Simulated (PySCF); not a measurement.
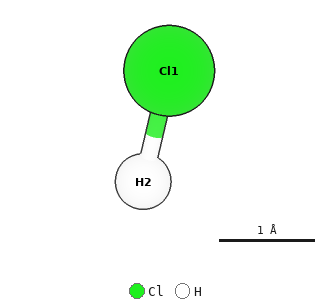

*The input geometry (ball-and-stick view, seen at an oblique angle; atoms are numbered from 1 in the order of the input).*

Bond lengths as drawn: Cl–H 1.28 Å.

HCl: single-point calculation

- system: HCl, SMILES Cl
- method: RPA (BLYP)/def2-SVP, RKS (PySCF 2.14.0)

The geometry comes from this level: PBE0-D4/def2-TZVP.

## Input (input.py)
```python
from pyscf import gto, dft
from pyscf.gw.rpa import RPA

mol = gto.Mole()
mol.atom = 'Cl 0.546000 -0.178500 0.280800; H -0.546000 0.178500 -0.280800'
mol.max_memory = 1860
mol.basis = 'def2-svp'
mol.spin = 0
mol.verbose = 3
mol.build()

myscf = dft.RKS(mol, xc='blyp')
myscf.conv_tol = 1e-10
myscf.grids.level = 7
myscf.kernel()
if not myscf.converged:
    myscf = myscf.newton().run(myscf.mo_coeff, myscf.mo_occ)

rpa = RPA(myscf, frozen=5)
rpa.kernel()
e_exx = myscf.to_hf().energy_tot(myscf.make_rdm1())
etot = e_exx + rpa.e_corr
print('Final energy', etot)
```

Launch command:
```bash
OMP_NUM_THREADS=1 python input.py
```

## The program's output
```
converged SCF energy = -460.644698880413
E(RPA) = -459.89309858415  E_corr = -0.241485998604616  E_hf = -459.651612585545
Final energy -460.1733916916038
```

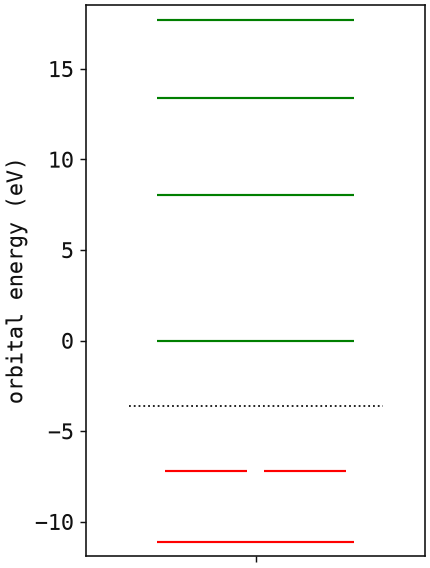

*Orbital energies near the frontier (SCF reference); the dotted line parts filled from empty levels, and levels within 0.02 eV of each other stand side by side.*

Highest filled −7.20 eV, lowest empty −0.03 eV, 7.17 eV apart.

## Results in brief

- outcome: converged
- total energy: −460.173392 hartree
- SCF energy: −460.644699 hartree
- correlation energy: −0.241486 hartree
- basis functions: 23
- HOMO of the SCF reference: −7.20 eV
- LUMO of the SCF reference: −0.03 eV
- hardware: 1 thread of Arm Neoverse V1, 24 GiB of memory available, shared host
- wall time: 2.2 s
- peak memory: 0.19 GiB
